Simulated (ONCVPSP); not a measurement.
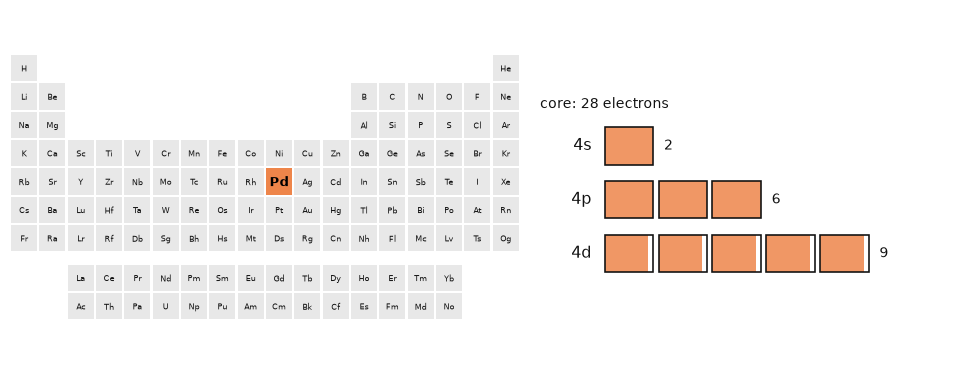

Fig. 1: Left, the place of palladium in the periodic table; right, the valence shells of the reference configuration: a box for each of the 2l + 1 orbitals, shaded by the share of the shell that is filled, with the electron count at the right. The shells are those of the unaltered input.

## Run report: Pd, pseudopotential generation

System: palladium (Pd, Z = 46), core [Ar] 3d10, reference valence 4s2 4p6 4d9 (an ion of charge +1), valence charge 18. (This line and the method describe the unaltered input from which the odd one was made.)
Method: ONCV potential, LDA (Perdew-Zunger), scalar-relativistic, made with ONCVPSP 4.0.1.

**Input file**
```
# ATOM AND REFERENCE CONFIGURATION
# atsym  z   nc   nv     iexc    psfile
  Pd 46.00    6    3        3      upf
#
#   n    l    f
    1    0    2.00
    2    0    2.00
    2    1    6.00
    3    0    2.00
    3    1    6.00
    3    2   10.00
    4    0    2.00
    4    1    6.00
    4    2    9.00
#
# PSEUDOPOTENTIAL AND OPTIMIZATION
# lmax
    2
#
#   l,   rc,      ep,       ncon, nbas, qcut
    0    1.30    0.00    4    9    7.90
    1    1.05    0.00    4    7    8.90
    2    1.30    0.00    5    8   40.00
#
# LOCAL POTENTIAL
# lloc, lpopt,  rc(5),   dvloc0
    4    1    1.05   -1.00
#
# VANDERBILT-KLEINMAN-BYLANDER PROJECTORs
# l, nproj, debl
    0    1    1.60
    1    3    1.00
    2    2    2.30
#
# MODEL CORE CHARGE
# icmod, fcfact, rcfact
    1    0.45    0.00
#
# LOG DERIVATIVE ANALYSIS
# epsh1, epsh2, depsh
   -5.00    5.00    0.04
#
# OUTPUT GRID
# rlmax, drl
    6.00    0.01
#
# TEST CONFIGURATIONS
# ncnf
    4
# nvcnf
#   n    l    f
    3
    4    0    2.00
    4    1    6.00
    4    2   10.00
#
    3
    4    0    2.00
    4    1    6.00
    4    2    8.00
#
    3
    4    0    2.00
    4    1    6.00
    4    2    7.00
#
    3
    4    0    2.00
    4    1    5.00
    4    2   10.00
#
```

Hardware: 1 CPU thread, shared host.

Run as:
```bash
oncvpsp.x < Pd.dat > Pd.out
```

**Output (extracts)**
```
ONCVPSP  (Optimized Norm-Conservinng Vanderbilt PSeudopotential)
scalar-relativistic version 4.0.1

#   n    l    f        energy (Ha)
    1    0    2.00    -8.8739141E+02
    2    0    2.00    -1.2995147E+02
    2    1    6.00    -1.1663033E+02
    3    0    2.00    -2.3754672E+01
    3    1    6.00    -1.9376019E+01
    3    2   10.00    -1.2398717E+01
    4    0    2.00    -3.5568830E+00
    4    1    6.00    -2.3016721E+00
    4    2    9.00    -5.4709911E-01

Reference configufation results
  iterations    24
  all-electron total energy (Ha)   -5.04078603D+03

Begin loop to  construct optimized pseudo wave functions
and semi-local pseudopoentials for all angular momenta

Calculating optimized projector #   1

 for l=   0

    Fraction of norm inside rc  0.866997
    Optimizing pswf for qcut=   7.90 a_B^-1,  ecut=  31.22 Ha
    Residual kinetic energy error=  1.74D-04 Ha

    Energy error per electron        Cutoff
         Ha          eV             Ha
         0.01000     0.27211       21.83
         0.00100     0.02721       27.09
         0.00010     0.00272       42.31
         0.00001     0.00027      137.52

WARNING wellstate: negative energy specified for n= 5 l=  1
WARNING scattering state with energy  0.25000000
WARNING will be used for the first projector

   Wellstate for l =  1  n =  5
     eigenvalue =   0.2500
     asymptotic potential =   0.7500
     half-point radius =  2.3765

   Wellstate for l =  1  n =  6
     eigenvalue =   1.2500
     asymptotic potential =   1.7500
     half-point radius =  3.4287

Calculating optimized projector #   1

 for l=   1

    Fraction of norm inside rc  0.555488
    Optimizing pswf for qcut=   8.88 a_B^-1,  ecut=  39.47 Ha
    Residual kinetic energy error=  1.85D-03 Ha

    Energy error per electron        Cutoff
         Ha          eV             Ha
         0.01000     0.27211       31.04
         0.00100     0.02721       51.20
         0.00010     0.00272      121.79
         0.00001     0.00027      142.51

Calculating optimized projector #   2

 for l=   1

    Fraction of norm inside rc  0.064681
    Optimizing pswf for qcut=   8.88 a_B^-1,  ecut=  39.47 Ha
    Residual kinetic energy error=  4.47D-04 Ha

    Energy error per electron        Cutoff
         Ha          eV             Ha
         0.01000     0.27211       19.06
         0.00100     0.02721       35.68
         0.00010     0.00272       68.62
         0.00001     0.00027      175.19

Calculating optimized projector #   3

 for l=   1

    Fraction of norm inside rc  0.038811
    Optimizing pswf for qcut=   8.88 a_B^-1,  ecut=  39.47 Ha
    Residual kinetic energy error=  3.83D-04 Ha

    Energy error per electron        Cutoff
         Ha          eV             Ha
         0.01000     0.27211       13.61
         0.00100     0.02721       35.14
         0.00010     0.00272       48.17
         0.00001     0.00027      193.03

   Wellstate for l =  2  n =  6
     eigenvalue =   1.7529
     asymptotic potential =   2.2529
     half-point radius =  3.6575

Calculating optimized projector #   1

 for l=   2

    Fraction of norm inside rc  0.478647
    Optimizing pswf for qcut=  40.00 a_B^-1,  ecut= 800.00 Ha
    Residual kinetic energy error= -2.32-310 Ha
 ERROR pspot:  first pseudo wave function has node,          program will stop
 ERROR pspot: try changing psp parameters for this l
```

**Outcome**

```tsv
quantity	value
outcome	ended with an error
wall time	1 s
```

**What went wrong**

One thing in this input was made wrong on purpose: qcut of l = 2 set to 40.00. The generator stopped with the message “ERROR pspot: first pseudo wave function has node, program will stop”. In words: the optimised pseudo-wave of the first projector has a node, so the radial equation cannot be inverted for a potential. It was at work on the d channel when it stopped.
